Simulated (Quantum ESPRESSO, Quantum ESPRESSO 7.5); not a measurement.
**RhAl(110), 4 layers against a metal electrode, stepped through the charge of the slab**

What law, if any, do the results for RhAl(110), 4 layers against a metal electrode follow against the charge of the slab?

Main program and level: Quantum ESPRESSO 7.5; plane-wave DFT, PBE, GBRV ultrasoft pseudopotentials.

The structure was built from a prototype and need not be the compound's stable phase.

### 1. The structure

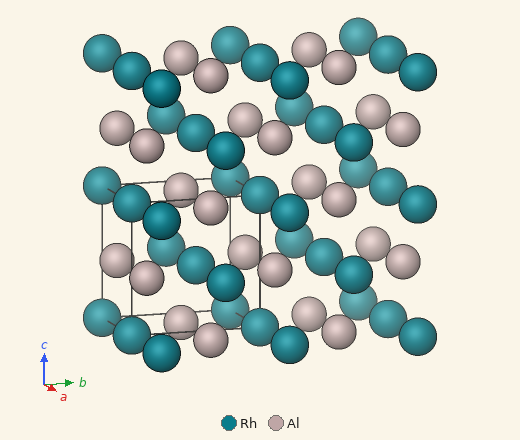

The starting structure, seen from the side, with the c axis up (rhodium blue, aluminium light grey). 2×2×2 cells are drawn. Some periodic images of atoms are drawn too.

Set-up: The slab is relaxed neutral, then held. ESM with bc3: vacuum below and a metal electrode about 6 Å above the top atoms. Cold smearing of 0.02 Ry. Charges are set per cell from the starting area. The slabs take the lattice constants of the bulk relaxed by the same program.

Members 2, 3, 4.5, 6, 7 and 8 took the same steps and show in the table alone.

### 2. Variable-cell relaxation of the reference

The bulk crystal is relaxed in cell and atoms; the members are built on its lattice constants.

ref.vc.in

```
&control
  prefix = 'ref.vc'
  outdir = './out'
  pseudo_dir = './pseudo'
  nstep = 40
  forc_conv_thr = 0.0003
  calculation = 'vc-relax'
/
&system
  ibrav = 0
  nat = 4
  ntyp = 2
  ecutwfc = 50
  ecutrho = 250
  occupations = 'smearing'
  smearing = 'mv'
  degauss = 0.02
/
&electrons
  conv_thr = 1e-09
  mixing_beta = 0.4
  electron_maxstep = 120
/
&ions
/
&cell
  press_conv_thr = 0.3
/
ATOMIC_SPECIES
  Rh  102.9055  rh_pbe_v1.4.uspp.F.UPF
  Al  26.9815  al_pbe_v1.uspp.F.UPF
CELL_PARAMETERS angstrom
  3.00000000000000 0.00000000000000 0.00000000000000
  0.00000000000000 4.24264068711929 0.00000000000000
  0.00000000000000 0.00000000000000 4.24264068711929
ATOMIC_POSITIONS crystal
  Rh  0.000000000000 0.000000000000 0.000000000000
  Al  0.500000000000 0.500000000000 0.000000000000
  Rh  0.000000000000 0.500000000000 0.500000000000
  Al  0.500000000000 0.000000000000 0.500000000000
K_POINTS automatic
  14 10 10 0 0 0
```

On the command line:

```console
OMP_NUM_THREADS=1 mpirun -n 4 pw.x -nk 4 -in ref.vc.in > ref.vc.out
```

Log:

```text
Program PWSCF v.7.5 starts
[citation notice left out]

     Parallel version (MPI & OpenMP), running on       4 processor cores
     Number of MPI processes:                 4
     Threads/MPI process:                     1

     MPI processes distributed on     1 nodes
[...]
Current dimensions of program PWSCF are:
     Max number of different atomic species (ntypx) = 10
     Max number of k-points (npk) =  40000
     Max angular momentum in pseudopotentials (lmaxx) =  4
     Found identity + (  0.0000  0.5000  0.5000) symmetry
     This is a supercell, fractional translations are disabled
     Message from routine setup:
     using ibrav=0 with symmetry is DISCOURAGED, use correct ibrav instead

     K-points division:     npool     =       4
     Subspace diagonalization in iterative solution of the eigenvalue problem:
     a serial algorithm will be used

     G-vector sticks info
     --------------------
     sticks:   dense  smooth     PW     G-vecs:    dense   smooth      PW
     Sum         901     725    227                24365    17433    2995

     Using Slab Decomposition

     bravais-lattice index     =            0
     lattice parameter (alat)  =       5.6692  a.u.
     unit-cell volume          =     364.4101 (a.u.)^3
     number of atoms/cell      =            4
     number of atomic types    =            2
     number of electrons       =        36.00
     number of Kohn-Sham states=           22
     kinetic-energy cutoff     =      50.0000  Ry
     charge density cutoff     =     250.0000  Ry
     scf convergence threshold =      1.0E-09
     mixing beta               =       0.4000
     number of iterations used =            8  plain     mixing
     energy convergence thresh.=      1.0E-04
     force convergence thresh. =      3.0E-04
     press convergence thresh. =      3.0E-01
     Exchange-correlation= SLA  PW   PBE  PBE
                           (   1   4   3   4   0   0   0)
     nstep                     =           40

     celldm(1)=   5.669178  celldm(2)=   0.000000  celldm(3)=   0.000000
     celldm(4)=   0.000000  celldm(5)=   0.000000  celldm(6)=   0.000000

     crystal axes: (cart. coord. in units of alat)
               a(1) = (   1.000000   0.000000   0.000000 )
               a(2) = (   0.000000   1.414214   0.000000 )
               a(3) = (   0.000000   0.000000   1.414214 )

     reciprocal axes: (cart. coord. in units 2 pi/alat)
               b(1) = (  1.000000  0.000000  0.000000 )
               b(2) = (  0.000000  0.707107  0.000000 )
               b(3) = (  0.000000  0.000000  0.707107 )

     PseudoPot. # 1 for Rh read from file:
     ./pseudo/rh_pbe_v1.4.uspp.F.UPF
     Pseudo is Ultrasoft + core correction, Zval = 15.0
     Generated by new atomic code, or converted to UPF format
     Using radial grid of  969 points,  7 beta functions with:
                l(1) =   0
                l(2) =   0
                l(3) =   1
                l(4) =   1
                l(5) =   2
                l(6) =   2
                l(7) =   2
     Q(r) pseudized with  8 coefficients,  rinner =    1.200   1.200   1.200
                                                       1.200   1.200

     PseudoPot. # 2 for Al read from file:
     ./pseudo/al_pbe_v1.uspp.F.UPF
     Pseudo is Ultrasoft + core correction, Zval =  3.0
     Generated by new atomic code, or converted to UPF format
     Using radial grid of  893 points,  3 beta functions with:
                l(1) =   0
                l(2) =   1
                l(3) =   2
     Q(r) pseudized with  8 coefficients,  rinner =    0.900   0.900   0.900
                                                       0.900   0.900

     atomic species   valence    mass     pseudopotential
     Rh               15.00   102.90550     Rh( 1.00)
     Al                3.00    26.98150     Al( 1.00)

     16 Sym. Ops., with inversion, found

   Cartesian axes

     site n.     atom                  positions (alat units)
         1        Rh     tau(   1) = (   0.0000000   0.0000000   0.0000000  )
         2        Al     tau(   2) = (   0.5000000   0.7071068   0.0000000  )
         3        Rh     tau(   3) = (   0.0000000   0.7071068   0.7071068  )
         4        Al     tau(   4) = (   0.5000000   0.0000000   0.7071068  )

     number of k points=   168  Marzari-Vanderbilt smearing, width (Ry)=  0.0200

     Number of k-points >= 100: set verbosity='high' to print them.

     Dense  grid:    24365 G-vectors     FFT dimensions: (  30,  45,  45)

     Smooth grid:    17433 G-vectors     FFT dimensions: (  25,  40,  40)

     Estimated max dynamical RAM per process >      83.88 MB

     Estimated total dynamical RAM >     317.67 MB

     Initial potential from superposition of free atoms

     starting charge      34.9949, renormalised to      36.0000

     negative rho (up, down):  1.135E-01 0.000E+00
     Starting wfcs are   32 randomized atomic wfcs

     total cpu time spent up to now is        2.1 secs

     per-process dynamical memory:    61.4 Mb

     Self-consistent Calculation

     iteration #  1     ecut=    50.00 Ry     beta= 0.40
     Davidson diagonalization with overlap
     ethr =  1.00E-02,  avg # of iterations =  2.3

     negative rho (up, down):  1.172E-01 0.000E+00

     total cpu time spent up to now is        4.4 secs

     total energy              =    -355.55951099 Ry
     estimated scf accuracy    <       1.76791827 Ry

     iteration #  2     ecut=    50.00 Ry     beta= 0.40
[...]
negative rho (up, down):  1.158E-01 0.000E+00

[...]
total energy              =    -356.04129178 Ry
     estimated scf accuracy    <       0.61825710 Ry

     iteration #  3     ecut=    50.00 Ry     beta= 0.40
[...]
negative rho (up, down):  1.154E-01 0.000E+00

[...]
total energy              =    -356.13171611 Ry
     estimated scf accuracy    <       0.01184157 Ry

     iteration #  4     ecut=    50.00 Ry     beta= 0.40
[...]
negative rho (up, down):  1.156E-01 0.000E+00

[...]
total energy              =    -356.13469040 Ry
     estimated scf accuracy    <       0.00862185 Ry

     iteration #  5     ecut=    50.00 Ry     beta= 0.40
[...]
negative rho (up, down):  1.158E-01 0.000E+00

[...]
total energy              =    -356.13465193 Ry
     estimated scf accuracy    <       0.00158523 Ry

     iteration #  6     ecut=    50.00 Ry     beta= 0.40
[...]
Energy error            =      1.2E-05 Ry
     Gradient error          =      0.0E+00 Ry/Bohr
     Cell gradient error     =      2.2E-01 kbar

     bfgs converged in   2 scf cycles and   1 bfgs steps
     (criteria: energy <  1.0E-04 Ry, force <  3.0E-04 Ry/Bohr, cell <  3.0E-01 kbar)

     End of BFGS Geometry Optimization

     Final enthalpy           =    -356.1347802854 Ry

     File ./out/ref.vc.bfgs deleted, as requested
Begin final coordinates
     new unit-cell volume =    365.23171 a.u.^3 (    54.12176 Ang^3 )
     density =      7.97027 g/cm^3

CELL_PARAMETERS (angstrom)
   3.002262419   0.000000000   0.000000000
   0.000000000   4.245820359   0.000000000
   0.000000000   0.000000000   4.245820359

ATOMIC_POSITIONS (crystal)
Rh               0.0000000000        0.0000000000        0.0000000000
Al               0.5000000000        0.5000000000        0.0000000000
Rh               0.0000000000        0.5000000000        0.5000000000
Al               0.5000000000        0.0000000000        0.5000000000
End final coordinates

[...]
Final scf calculation at the relaxed structure.
     The G-vectors are recalculated for the final unit cell
     Results may differ from those at the preceding step.

     G-vector sticks info
     --------------------
     sticks:   dense  smooth     PW     G-vecs:    dense   smooth      PW
     Sum         901     729    227                24365    17457    2995

     Using Slab Decomposition

     bravais-lattice index     =            0
     lattice parameter (alat)  =       5.6692  a.u.
     unit-cell volume          =     365.2317 (a.u.)^3
     number of atoms/cell      =            4
     number of atomic types    =            2
     number of electrons       =        36.00
     number of Kohn-Sham states=           22
     kinetic-energy cutoff     =      50.0000  Ry
     charge density cutoff     =     250.0000  Ry
     scf convergence threshold =      1.0E-09
     mixing beta               =       0.4000
     number of iterations used =            8  plain     mixing
     press convergence thresh. =      3.0E-01
     Exchange-correlation= SLA  PW   PBE  PBE
                           (   1   4   3   4   0   0   0)

     celldm(1)=   5.669178  celldm(2)=   0.000000  celldm(3)=   0.000000
     celldm(4)=   0.000000  celldm(5)=   0.000000  celldm(6)=   0.000000

     crystal axes: (cart. coord. in units of alat)
               a(1) = (   1.000754   0.000000   0.000000 )
               a(2) = (   0.000000   1.415273   0.000000 )
               a(3) = (   0.000000   0.000000   1.415273 )

     reciprocal axes: (cart. coord. in units 2 pi/alat)
               b(1) = (  0.999246  0.000000  0.000000 )
               b(2) = (  0.000000  0.706577  0.000000 )
               b(3) = (  0.000000  0.000000  0.706577 )

     PseudoPot. # 1 for Rh read from file:
     ./pseudo/rh_pbe_v1.4.uspp.F.UPF
     Pseudo is Ultrasoft + core correction, Zval = 15.0
     Generated by new atomic code, or converted to UPF format
     Using radial grid of  969 points,  7 beta functions with:
                l(1) =   0
                l(2) =   0
                l(3) =   1
                l(4) =   1
                l(5) =   2
                l(6) =   2
                l(7) =   2
     Q(r) pseudized with  8 coefficients,  rinner =    1.200   1.200   1.200
                                                       1.200   1.200

     PseudoPot. # 2 for Al read from file:
     ./pseudo/al_pbe_v1.uspp.F.UPF
     Pseudo is Ultrasoft + core correction, Zval =  3.0
     Generated by new atomic code, or converted to UPF format
     Using radial grid of  893 points,  3 beta functions with:
                l(1) =   0
                l(2) =   1
                l(3) =   2
     Q(r) pseudized with  8 coefficients,  rinner =    0.900   0.900   0.900
                                                       0.900   0.900

     atomic species   valence    mass     pseudopotential
     Rh               15.00   102.90550     Rh( 1.00)
     Al                3.00    26.98150     Al( 1.00)

     16 Sym. Ops., with inversion, found

   Cartesian axes

     site n.     atom                  positions (alat units)
         1        Rh     tau(   1) = (   0.0000000   0.0000000   0.0000000  )
         2        Al     tau(   2) = (   0.5003771   0.7076367   0.0000000  )
         3        Rh     tau(   3) = (   0.0000000   0.7076367   0.7076367  )
         4        Al     tau(   4) = (   0.5003771   0.0000000   0.7076367  )

     number of k points=   168  Marzari-Vanderbilt smearing, width (Ry)=  0.0200

     Number of k-points >= 100: set verbosity='high' to print them.

     Dense  grid:    24365 G-vectors     FFT dimensions: (  30,  45,  45)

     Smooth grid:    17457 G-vectors     FFT dimensions: (  25,  40,  40)

     Estimated max dynamical RAM per process >      84.33 MB

     Estimated total dynamical RAM >     319.47 MB

     Initial potential from superposition of free atoms

     starting charge      34.9949, renormalised to      36.0000

     negative rho (up, down):  1.136E-01 0.000E+00
     Starting wfcs are   32 randomized atomic wfcs

     total cpu time spent up to now is       47.4 secs

     per-process dynamical memory:    61.2 Mb

     Self-consistent Calculation

     iteration #  1     ecut=    50.00 Ry     beta= 0.40
     Davidson diagonalization with overlap
     c_bands:  1 eigenvalues not converged
     c_bands:  1 eigenvalues not converged
     c_bands:  1 eigenvalues not converged
     c_bands:  1 eigenvalues not converged
     ethr =  1.00E-06,  avg # of iterations = 13.3

     negative rho (up, down):  1.176E-01 0.000E+00

     total cpu time spent up to now is       53.6 secs

     total energy              =    -355.43567494 Ry
     estimated scf accuracy    <       2.00765603 Ry

[...]
iteration # 12     ecut=    50.00 Ry     beta= 0.40
[...]
negative rho (up, down):  1.159E-01 0.000E+00

[...]
End of self-consistent calculation

     Number of k-points >= 100: set verbosity='high' to print the bands.

     the Fermi energy is    16.0572 ev

!    total energy              =    -356.13478228 Ry
     estimated scf accuracy    <          3.6E-10 Ry
     smearing contrib. (-TS)   =      -0.00055878 Ry
     internal energy E=F+TS    =    -356.13422350 Ry

     The total energy is F=E-TS. E is the sum of the following terms:
     one-electron contribution =    -107.52814096 Ry
     hartree contribution      =      79.76810807 Ry
     xc contribution           =     -68.88352413 Ry
     ewald contribution        =    -259.49066648 Ry

     convergence has been achieved in  12 iterations

     negative rho (up, down):  1.159E-01 0.000E+00

     Forces acting on atoms (cartesian axes, Ry/au):

     atom    1 type  1   force =     0.00000000    0.00000000    0.00000000
     atom    2 type  2   force =     0.00000000    0.00000000    0.00000000
     atom    3 type  1   force =     0.00000000    0.00000000    0.00000000
     atom    4 type  2   force =     0.00000000    0.00000000    0.00000000

     Total force =     0.000000     Total SCF correction =     0.000000

     Computing stress (Cartesian axis) and pressure

     negative rho (up, down):  1.159E-01 0.000E+00
          total   stress  (Ry/bohr**3)                   (kbar)     P=       -0.05
  -0.00000027   0.00000000   0.00000000           -0.04        0.00        0.00
   0.00000000  -0.00000037   0.00000000            0.00       -0.05        0.00
   0.00000000   0.00000000  -0.00000037            0.00        0.00       -0.05

[...]
=------------------------------------------------------------------------------=
   JOB DONE.
=------------------------------------------------------------------------------=
```

The job ended after 77 s (4 MPI ranks of Intel Xeon Platinum 8375C at 2.90GHz (Ice Lake), shared host; peak memory 0.52 GiB).

Little changed from the start: no atom moved by 0.005 Å and no cell edge by 0.1 %.

 The last row is no step: it is a fresh SCF in the final cell with a new plane-wave basis, -0 meV from the row before.

This step gave:

```
free energy  : -4845.4606 eV
Fermi energy : 16.06 eV
```

(Part 1 of 4 ends here.)

[Logs are printed without paths, hosts, clocks, repeated set-up lines and the standing remarks that a program may print on its own settings, such as how far it seeks lower states.]

[Hosts, paths, dates, database ids (printed as entryN), source tags and the programs' standing remarks are cut or masked in the printed files.]

[Maps of the electrostatic potential energy from the unnamed code leave out the sawtooth potential of an applied field or a dipole correction, so their vacuum need not be flat; planar profiles and work functions include it.]
